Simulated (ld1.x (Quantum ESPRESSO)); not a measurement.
# A PAW potential for V, from input to tests

Do these settings give a usable potential? It is generated, then checked for transferability, scattering, ghosts and hardness.

Method: ld1.x (Quantum ESPRESSO) 7.5, PBEsol, scalar-relativistic.

**1. Settings**

Typed settings, in words:

* element: vanadium (V, Z = 23)
* type: PAW
* frozen core: [Ne]
* valence charge: 13
* reference configuration: 3s2 3p6 3d3 4s2 4p0
* partial waves: 3s (bound): rcut 1.52, rcutus 1.70 bohr; 4s (bound): rcut 1.52, rcutus 1.70 bohr; 3p (bound): rcut 2.40, rcutus 2.64 bohr; 4p (bound, empty): rcut 2.40, rcutus 2.64 bohr; 3d (bound): rcut 1.24, rcutus 1.70 bohr; 3d channel at 0.4 Ry: rcut 1.24, rcutus 1.70 bohr
* local potential: all-electron potential smoothed inside 1.40 bohr (lloc = -1)
* core correction: Bessel-smoothed model core inside 0.70 bohr
* augmentation charge: BG, radius 1.40 bohr

**2. Generating the potential**

V.in reads:

```
 &input
   title='V', zed=23., rel=1, dft='PBESOL', iswitch=3,
   config='[Ar] 3d3 4s2 4p0',
   nld=3, rlderiv=2.85, eminld=-7.0, emaxld=5.0, deld=0.02
 /
 &inputp
   pseudotype=3, lpaw=.true., tm=.true., lloc=-1, rcloc=1.40,
   nlcc=.true., new_core_ps=.true., rcore=0.70,
   which_augfun='BG', rmatch_augfun=1.40,
   file_pseudopw='V.UPF', file_wfcaegen='ae.wfc', file_wfcncgen='nc.wfc', file_beta='beta', file_chi='chi', file_wfcusgen='us.wfc'
 /
6
3S  1  0   2.00   0.00  1.52  1.70  0.0
4S  2  0   2.00   0.00  1.52  1.70  0.0
3P  2  1   6.00   0.00  2.40  2.64  0.0
4P  3  1   0.00   0.00  2.40  2.64  0.0
3D  3  2   3.00   0.00  1.24  1.70  0.0
3D  3  2   0.00   0.40  1.24  1.70  0.0
 &test
   configts(1)='3s2 3p6 3d3 4s2 4p0'
 /
```

On the command line:

```console
$ ld1.x < V.in > V.out
```

What the program wrote to V.out (without the banner and most projector matrices):

```text
     Program LD1 v.7.5
     --------------------------- All-electron run ----------------------------

     V
     scalar relativistic calculation

     atomic number is 23.00
     dft =PBESOL   lsd =0 sic =0 latt =0  beta=0.20 tr2=1.0E-14
     Exchange-correlation= PBESOL
                           (   1   4  10   8   0   0   0)
     mesh =1181 r(mesh) = 100.93793 a.u. xmin = -7.00 dx = 0.01250
     1 Ry =  13.60569312 eV, c = 137.03599908

     n l     nl                  e(Ry)          e(Ha)          e(eV)
     1 0     1S 1( 2.00)      -393.8337      -196.9169     -5358.3810
     2 0     2S 1( 2.00)       -44.2380       -22.1190      -601.8891
     2 1     2P 1( 6.00)       -36.9544       -18.4772      -502.7899
     3 0     3S 1( 2.00)        -5.1474        -2.5737       -70.0346
     3 1     3P 1( 6.00)        -3.2300        -1.6150       -43.9468
     3 2     3D 1( 3.00)        -0.3810        -0.1905        -5.1837
     4 0     4S 1( 2.00)        -0.3466        -0.1733        -4.7157
     4 1     4P 1( 0.00)        -0.1048        -0.0524        -1.4254

     final scf error:  4.9E-15 reached in  28 iterations

     Etot =   -1895.971570 Ry,    -947.985785 Ha,  -25796.007356 eV

     Ekin =    1913.287696 Ry,     956.643848 Ha,   26031.605244 eV
     Encl =   -4514.877961 Ry,   -2257.438980 Ha,  -61428.044020 eV
     Eh   =     793.754128 Ry,     396.877064 Ha,   10799.575083 eV
     Exc  =     -88.135434 Ry,     -44.067717 Ha,   -1199.143662 eV

     normalization and overlap integrals

     s(1S/1S) =  1.000000  <r> =   0.0665  <r2> =    0.0059  r(max) =   0.0435
     s(2S/2S) =  1.000000  <r> =   0.3085  <r2> =    0.1125  r(max) =   0.2565
     s(2P/2P) =  1.000000  <r> =   0.2743  <r2> =    0.0927  r(max) =   0.2074
     s(3S/3S) =  1.000000  <r> =   0.9493  <r2> =    1.0402  r(max) =   0.8204
     s(3P/3P) =  1.000000  <r> =   1.0173  <r2> =    1.2210  r(max) =   0.8411
     s(3D/3D) =  1.000000  <r> =   1.4493  <r2> =    2.8542  r(max) =   0.8954
     s(4S/4S) =  1.000000  <r> =   3.3373  <r2> =   12.8724  r(max) =   2.7580
     s(4P/4P) =  1.000000  <r> =   4.6680  <r2> =   25.8837  r(max) =   3.6310

     ------------------------ End of All-electron run ------------------------

     --------------------- Generating PAW atomic setup --------------------

      Generating local potential from pseudized AE potential:
      Matching radius rcloc =   1.4000

      Local pseudo, rcloc= 1.404 Estimated cut-off energy=    12.55 Ry

      Computing core charge for nlcc:

       r > 0.71 : true rho core
      Core charge pseudized with two Bessel functions
      Integrated core pseudo-charge :   2.24
      Wfc-us  3S rcutus= 1.715  Estimated cut-off energy=    18.79 Ry
      Wfc-us  4S rcutus= 1.715  Estimated cut-off energy=    38.77 Ry
      Wfc-us  3P rcutus= 2.623  Estimated cut-off energy=    13.11 Ry
      Wfc-us  4P rcutus= 2.623  Estimated cut-off energy=    10.26 Ry
      Wfc-us  3D rcutus= 1.715  Estimated cut-off energy=    39.14 Ry
      Wfc-us  3D rcutus= 1.715  Estimated cut-off energy=    47.00 Ry

     Required augmentation: BG   radius:    1.400000
     Message from routine us2paw:
     WARNING: using Bloechl style augmentation functions is not a good idea, as analytical overlap are not implemented in pwscf: use BESSEL or GAUSS instead.
     Message from routine us2paw:
     WARNING: using Bloechl style augmentation functions is not a good idea, as analytical overlap are not implemented in pwscf: use BESSEL or GAUSS instead.
     Message from routine us2paw:
     WARNING: using Bloechl style augmentation functions is not a good idea, as analytical overlap are not implemented in pwscf: use BESSEL or GAUSS instead.
     Message from routine us2paw:
     WARNING: using Bloechl style augmentation functions is not a good idea, as analytical overlap are not implemented in pwscf: use BESSEL or GAUSS instead.
     [... 1 repeated line left out ...]
     WARNING: using Bloechl style augmentation functions is not a good idea, as analytical overlap are not implemented in pwscf: use BESSEL or GAUSS instead.
     [... 1 repeated line left out ...]
     WARNING: using Bloechl style augmentation functions is not a good idea, as analytical overlap are not implemented in pwscf: use BESSEL or GAUSS instead.
     [... 1 repeated line left out ...]
     WARNING: using Bloechl style augmentation functions is not a good idea, as analytical overlap are not implemented in pwscf: use BESSEL or GAUSS instead.
     [... 1 repeated line left out ...]
     WARNING: using Bloechl style augmentation functions is not a good idea, as analytical overlap are not implemented in pwscf: use BESSEL or GAUSS instead.
     [... 1 repeated line left out ...]
     WARNING: using Bloechl style augmentation functions is not a good idea, as analytical overlap are not implemented in pwscf: use BESSEL or GAUSS instead.
     [... 1 repeated line left out ...]
     WARNING: using Bloechl style augmentation functions is not a good idea, as analytical overlap are not implemented in pwscf: use BESSEL or GAUSS instead.
     [... 1 repeated line left out ...]
     WARNING: using Bloechl style augmentation functions is not a good idea, as analytical overlap are not implemented in pwscf: use BESSEL or GAUSS instead.
     [... 1 repeated line left out ...]
     WARNING: using Bloechl style augmentation functions is not a good idea, as analytical overlap are not implemented in pwscf: use BESSEL or GAUSS instead.
     [... 1 repeated line left out ...]
     WARNING: using Bloechl style augmentation functions is not a good idea, as analytical overlap are not implemented in pwscf: use BESSEL or GAUSS instead.
     [... 1 repeated line left out ...]
     WARNING: using Bloechl style augmentation functions is not a good idea, as analytical overlap are not implemented in pwscf: use BESSEL or GAUSS instead.
     [... 1 repeated line left out ...]
     WARNING: using Bloechl style augmentation functions is not a good idea, as analytical overlap are not implemented in pwscf: use BESSEL or GAUSS instead.
     [... 1 repeated line left out ...]
     WARNING: using Bloechl style augmentation functions is not a good idea, as analytical overlap are not implemented in pwscf: use BESSEL or GAUSS instead.
     [... 1 repeated line left out ...]
     WARNING: using Bloechl style augmentation functions is not a good idea, as analytical overlap are not implemented in pwscf: use BESSEL or GAUSS instead.
     [... 1 repeated line left out ...]
     WARNING: using Bloechl style augmentation functions is not a good idea, as analytical overlap are not implemented in pwscf: use BESSEL or GAUSS instead.
     [... 1 repeated line left out ...]
     WARNING: using Bloechl style augmentation functions is not a good idea, as analytical overlap are not implemented in pwscf: use BESSEL or GAUSS instead.
     [... 1 repeated line left out ...]
     WARNING: using Bloechl style augmentation functions is not a good idea, as analytical overlap are not implemented in pwscf: use BESSEL or GAUSS instead.
     [... 1 repeated line left out ...]
     WARNING: using Bloechl style augmentation functions is not a good idea, as analytical overlap are not implemented in pwscf: use BESSEL or GAUSS instead.
     [... 1 repeated line left out ...]
     WARNING: using Bloechl style augmentation functions is not a good idea, as analytical overlap are not implemented in pwscf: use BESSEL or GAUSS instead.
     [... 1 repeated line left out ...]
     WARNING: using Bloechl style augmentation functions is not a good idea, as analytical overlap are not implemented in pwscf: use BESSEL or GAUSS instead.
     [... 1 repeated line left out ...]
     WARNING: using Bloechl style augmentation functions is not a good idea, as analytical overlap are not implemented in pwscf: use BESSEL or GAUSS instead.
     [... 1 repeated line left out ...]
     WARNING: using Bloechl style augmentation functions is not a good idea, as analytical overlap are not implemented in pwscf: use BESSEL or GAUSS instead.
     [... 1 repeated line left out ...]
     WARNING: using Bloechl style augmentation functions is not a good idea, as analytical overlap are not implemented in pwscf: use BESSEL or GAUSS instead.
     Gaussians generated with zeta:    15.786432

     Estimated PAW energy = -211.342320 Ryd

     The PAW screened D coefficients
     2.81082     2.93117     0.00000     0.00000     0.00000     0.00000
     2.93117     1.48214     0.00000     0.00000     0.00000     0.00000
     0.00000     0.00000    -2.94715    -0.23029     0.00000     0.00000
     0.00000     0.00000    -0.23029     0.10198     0.00000     0.00000
     0.00000     0.00000     0.00000     0.00000    -0.85398    -0.48885
     0.00000     0.00000     0.00000     0.00000    -0.48885    -0.26757

     The PAW descreened D coefficients (US)
     4.29731    -3.80064     0.00000     0.00000     0.00000     0.00000
    -3.80064    -3.57520     0.00000     0.00000     0.00000     0.00000
     0.00000     0.00000    30.38288     4.86706     0.00000     0.00000
     0.00000     0.00000     4.86706     0.06685     0.00000     0.00000
     0.00000     0.00000     0.00000     0.00000    10.80964     7.43029
     0.00000     0.00000     0.00000     0.00000     7.43029     5.11503

     ------------------- End of pseudopotential generation -------------------

     [... the all-electron block is printed once more ...]


     Computing logarithmic derivative in   2.84560

       Warning: n=3, l=1 expected 1 nodes, found 0
       Setting wfc to zero for this iteration
       (This warning will only be printed once per wavefunction)

       Zero norm: self consistency problem; state:  5 (l=  1, j=0.0)
     Computing logarithmic derivative in   2.84560
     Computing the partial wave expansion
     R is outside the sphere for l=    0 j= 0.00
     R is outside the sphere for l=    0 j= 0.00
     R is outside the sphere for l=    1 j= 0.00
     R is outside the sphere for l=    1 j= 0.00
     R is outside the sphere for l=    2 j= 0.00
     R is outside the sphere for l=    2 j= 0.00

     ---------------------- Testing the pseudopotential ----------------------

     V
     scalar relativistic calculation

     atomic number is 23.00   valence charge is 13.00
     dft = SLA  PW   PSX  PSC   lsd =0 sic =0 latt =0  beta=0.20 tr2=1.0E-14
     mesh =1181 r(mesh) = 100.93793 xmin = -7.00 dx = 0.01250

     n l     nl             e AE (Ry)        e PS (Ry)    De AE-PS (Ry)
     1 0     3S   1( 2.00)       -5.14744       -5.14742       -0.00003
     2 1     3P   1( 6.00)       -3.23003       -3.22998       -0.00005
     3 2     3D   1( 3.00)       -0.38100       -0.38097       -0.00003
     2 0     4S   1( 2.00)       -0.34660       -0.34660       -0.00000
     3 1     4P   1( 0.00)       -0.10476       -0.10476        0.00000

     eps = 3.6E-15  iter =  8

     Etot =   -1895.971570 Ry,    -947.985785 Ha,  -25796.007356 eV
     Etotps =  -211.342316 Ry,    -105.671158 Ha,   -2875.458696 eV

     Ekin =     166.520916 Ry,      83.260458 Ha,    2265.632476 eV
     Encl =    -406.166276 Ry,    -203.083138 Ha,   -5526.173712 eV
     Ehrt =     116.438617 Ry,      58.219309 Ha,    1584.228094 eV
     Ecxc =     -88.135573 Ry,     -44.067786 Ha,   -1199.145554 eV
     (Ecc =      -5.229515 Ry,      -2.614757 Ha,     -71.151174 eV)

     ---------------------- End of pseudopotential test ----------------------
```

It took 2 s on 1 thread of Neoverse-V2, shared host. This counts the later configuration tests of the new file too.

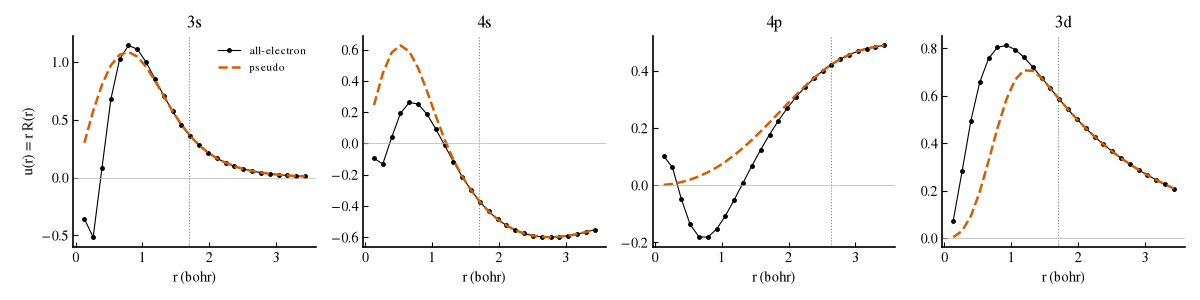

Bound waves of the atom and their pseudo partners (3s, 4s, 4p, 3d), with the matching radii dotted. The curves join 26 sampled radii, too few to resolve the innermost nodes.

(Continued in part 2 of 2.)
